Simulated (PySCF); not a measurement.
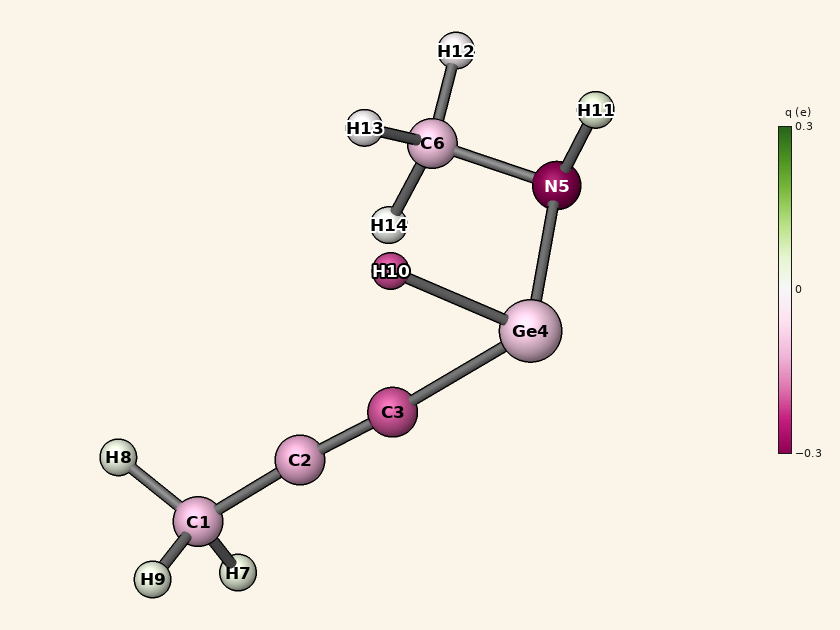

Atoms are coloured by their Hirshfeld charges. Charge −1, singlet. Geometry: a distorted geometry made from a computed GFN2-xTB structure, not a minimum. Method: PBE0/pcSseg-1, gas phase (PySCF 2.14.0).

List the Hirshfeld charges.

```
atom  value (e)
  C1      −0.11
  C2      −0.13
  C3      −0.20
 Ge4      −0.09
  N5      −0.30
  C6      −0.10
  H7       0.04
  H8       0.03
  H9       0.03
 H10      −0.21
 H11       0.05
 H12      −0.02
 H13      −0.01
 H14       0.01
```

Timing: the PBE0/pcSseg-1 NMR shielding run behind this (14 atoms in its input) needed 35 s on one thread (processor not recorded).
